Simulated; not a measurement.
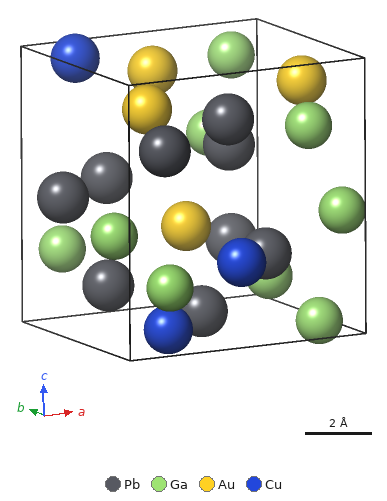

Starting frame of a dynamics run of an amorphous cell of composition Ga₈Cu₃Pb₉Au₄ (24 atoms in the cell). The picture is a spheres-only view of the simulation cell, seen slightly off an axis.

Level of theory: DFT PBE, scalar-relativistic, plane waves, PAW.

Input
```yaml
crystal:
  lattice:
    - [7.856003, 0.115636, 0.177995]
    - [0.115636, 8.443614, 0.052054]
    - [0.177995, 0.052054, 8.432589]
  atoms:
    - { symbol: Pb, position: [0.2925575565, 0.8513424513, 0.5137412702] }
    - { symbol: Pb, position: [0.195820075, 0.6288301932, 0.1651884833] }
    - { symbol: Pb, position: [0.8292086777, 0.8724429642, 0.235914549] }
    - { symbol: Pb, position: [0.210698574, 0.1301998158, 0.721302495] }
    - { symbol: Pb, position: [0.5304407572, 0.4947372545, 0.0571406224] }
    - { symbol: Pb, position: [0.6752357694, 0.553013239, 0.639213285] }
    - { symbol: Pb, position: [0.7078440227, 0.2870056871, 0.2789202864] }
    - { symbol: Pb, position: [0.5401402632, 0.2629732353, 0.7856433976] }
    - { symbol: Pb, position: [0.0089705067, 0.6355788644, 0.5017745454] }
    - { symbol: Ga, position: [0.9387731892, 0.0814689006, 0.4422750343] }
    - { symbol: Ga, position: [0.928257388, 0.2759488189, 0.0149308662] }
    - { symbol: Ga, position: [0.0894487238, 0.3376790214, 0.3955227499] }
    - { symbol: Ga, position: [0.1699346836, 0.9981682513, 0.2477386215] }
    - { symbol: Ga, position: [0.7416201629, 0.8767279275, 0.6306471117] }
    - { symbol: Ga, position: [0.880891629, 0.2631888528, 0.7297256936] }
    - { symbol: Ga, position: [0.8711473353, 0.957961006, 0.8879895291] }
    - { symbol: Ga, position: [0.8500123752, 0.5694449512, 0.1445445793] }
    - { symbol: Au, position: [0.9845066836, 0.5526061458, 0.8420326116] }
    - { symbol: Au, position: [0.5515582361, 0.6836793291, 0.3374538658] }
    - { symbol: Au, position: [0.5195904321, 0.9187865779, 0.8711952914] }
    - { symbol: Au, position: [0.3510980899, 0.6015562402, 0.7920490489] }
    - { symbol: Cu, position: [0.4899909914, 0.0334007703, 0.3039734546] }
    - { symbol: Cu, position: [0.180069471, 0.8921313847, 0.9539604583] }
    - { symbol: Cu, position: [0.2684721081, 0.2322797413, 0.0538343241] }
  symmetry: { detect: false }
basis:
  ecutwfc: 320
  xc_grid: 1
kpoints:
  mp_grid: { grid: [1, 1, 1], shift: [0.25, 0.25, 0.25] }
hamiltonian:
  xc: pbe
scf:
  occupations: { method: fermi_dirac, width: 0.0896 }
  lower_state_search: "off"
  convergence: { dr2_threshold: 1.0e-05 }
output:
  forces: true
  stress: true
md:
  timestep: 3.0
  n_steps: 24
  ensemble: nvt_langevin
  friction: 0.03
  temperature: 1040.0
  initial_velocities: maxwell_boltzmann
  seed: 50995
```

Run as
```bash
dft run input.yaml --threads 2 --pin off --max-ram 5120MiB --backend cpu --events-out ev --progress --plain --runs-dir out
```

**Predict how the run goes.**

Over the second half the temperature averages 922 K (spread ±193 K). The potential energy in the second half lies on average 9.4 meV per atom below the first frame. The mean pressure there is 6.9 GPa. In the second half of the run the atoms are, in the root-mean-square, this far from where they began (common drift taken out): Ga 0.26 Å, Cu 0.20 Å, Pb 0.15 Å, Au 0.13 Å. The run lasts only 72 fs, too short to tell vibration from diffusion.

Along the run (each row but the first and the last is the mean over the interval that it begins):

```json
{"time (fs)": "0.0", "potential energy (meV/atom)": "0.0", "T (K)": "997", "p (GPa)": "6.6"}
{"time (fs)": "12.0", "potential energy (meV/atom)": "7.3", "T (K)": "1087", "p (GPa)": "6.9"}
{"time (fs)": "24.0", "potential energy (meV/atom)": "-3.5", "T (K)": "1335", "p (GPa)": "7.0"}
{"time (fs)": "36.0", "potential energy (meV/atom)": "-6.9", "T (K)": "1059", "p (GPa)": "7.0"}
{"time (fs)": "48.0", "potential energy (meV/atom)": "-5.4", "T (K)": "712", "p (GPa)": "6.9"}
{"time (fs)": "60.0", "potential energy (meV/atom)": "-12.8", "T (K)": "921", "p (GPa)": "6.9"}
{"time (fs)": "72.0", "potential energy (meV/atom)": "-21.5", "T (K)": "1213", "p (GPa)": "6.9"}
```

The paths of the atoms, magnified 2 times:

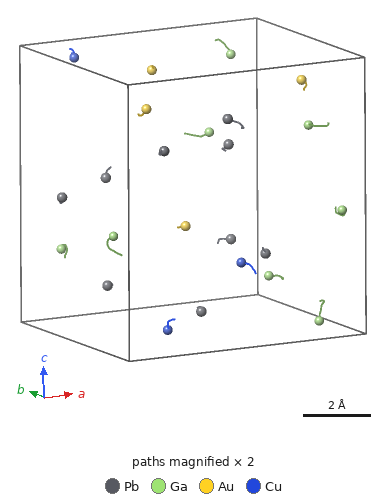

Limits of the set-up: the k-point mesh may be coarse for a cell with partly filled bands; the cutoff lies below the recommended one; the periodic images lie only 7.9 Å apart, so the values are limited by the cell's size.

Run time: the PBE dynamics run behind this (24 atoms in its input) took 2.6 min (wall time) on 2 threads of Arm Neoverse V2, with a peak memory of 0.8 GiB. The host was shared, so the time is rough. The program was a development build.
